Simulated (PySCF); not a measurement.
**C4H11BO2: density, localisation and related maps**

```yaml
atoms:
  - { symbol: C, position_ang: [-3.0245, -0.3736, -0.1878] }
  - { symbol: C, position_ang: [-1.5217, -0.5451, -0.0119] }
  - { symbol: C, position_ang: [-0.7397, 0.5563, -0.7304] }
  - { symbol: O, position_ang: [0.6441, 0.3105, -0.6724] }
  - { symbol: B, position_ang: [1.4669, 0.8809, 0.2398] }
  - { symbol: O, position_ang: [2.7719, 0.5725, 0.2732] }
  - { symbol: C, position_ang: [3.3641, -0.3600, -0.6061] }
  - { symbol: H, position_ang: [-3.2948, -0.4240, -1.2403] }
  - { symbol: H, position_ang: [-3.3478, 0.5885, 0.2030] }
  - { symbol: H, position_ang: [-3.5589, -1.1583, 0.3416] }
  - { symbol: H, position_ang: [-1.2077, -1.5115, -0.4108] }
  - { symbol: H, position_ang: [-1.2610, -0.5212, 1.0484] }
  - { symbol: H, position_ang: [-1.0169, 0.5792, -1.7910] }
  - { symbol: H, position_ang: [-0.9750, 1.5313, -0.2844] }
  - { symbol: H, position_ang: [1.1046, 1.6783, 1.0281] }
  - { symbol: H, position_ang: [4.2397, 0.1070, -1.0616] }
  - { symbol: H, position_ang: [2.6647, -0.6716, -1.3826] }
  - { symbol: H, position_ang: [3.6832, -1.2327, -0.0313] }
```

Geometry: GFN2-xTB.

All numbers below come from PySCF 2.14.0, B3LYP/def2-SVPD, SCF density, gas phase.

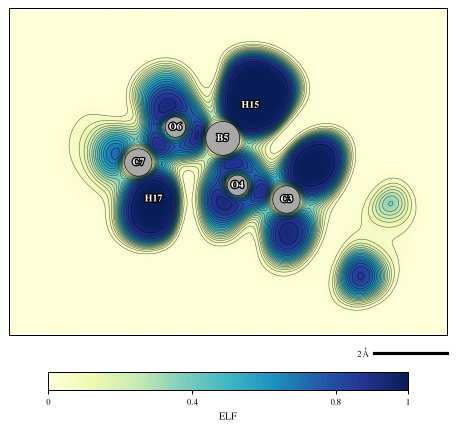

Figure 1. ELF on the plane of atoms O4, B5 and H15. Grey discs cover the atomic cores.

Q: Read the bonding off the picture.

A: Atoms in the plane: C, O, B and H.
B–O (1.34 Å): the ELF peaks at about 0.90 between the atoms: a polar covalent bond.
C–O (1.41 Å): the ELF peaks at about 0.90 between the atoms, as expected for a polar covalent bond.
C–H (1.09 Å): the ELF climbs to about 1 towards the hydrogen, as it does in any bond to H; an ordinary covalent bond to hydrogen.
B–H (1.18 Å): the ELF climbs to about 1 towards the hydrogen: a covalent bond by its length.
The ELF also peaks beside O4 and O6, away from the bonds: lone-pair regions.

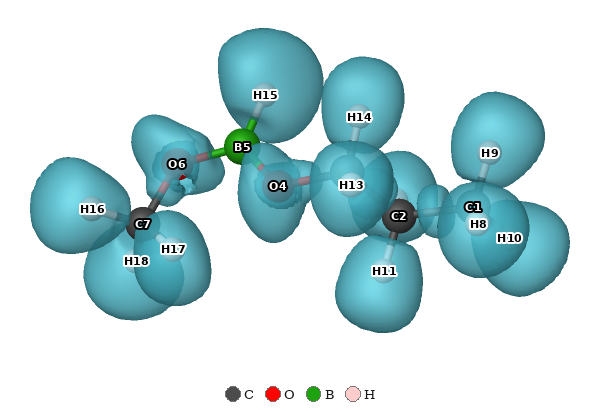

Figure 2. Isosurface of the electron localisation function at 0.75 (cyan), seen at a tilt. Core shells and regions of very low density are left out.

Q: What do the ELF domains correspond to?

A: At this value the surface marks out two regions between bonded C–C atoms (shared pairs), eleven regions around hydrogen nuclei and two regions on O in which the atom's valence shell and bonds are merged.

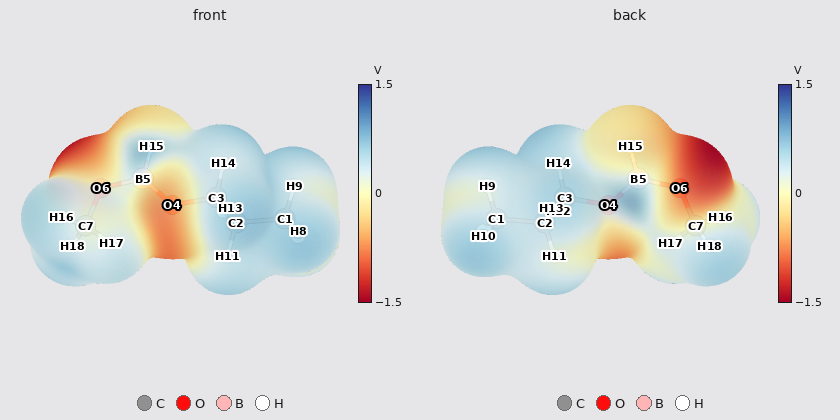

Figure 3. The electrostatic potential painted on the density surface at 0.002 e/bohr³, seen from the front and from behind; the colour scale runs from red (negative) to blue (positive).

Q: Which sites attract a positive test charge, and which a negative one?

A: A positive charge is drawn to the negative regions and a negative charge to the positive ones. The most negative region (about −1.5 V) lies over O6, the most positive (about +0.7 V) over the B and H atoms. O6 is a likely acceptor of a hydrogen bond.

Run time: the TDDFT B3LYP/def2-SVPD run behind this (18 atoms in its input) took 3 min (wall time) on one thread of Intel Xeon at 2.5 GHz, with a peak memory of 0.95 GiB. The host was shared with other jobs.
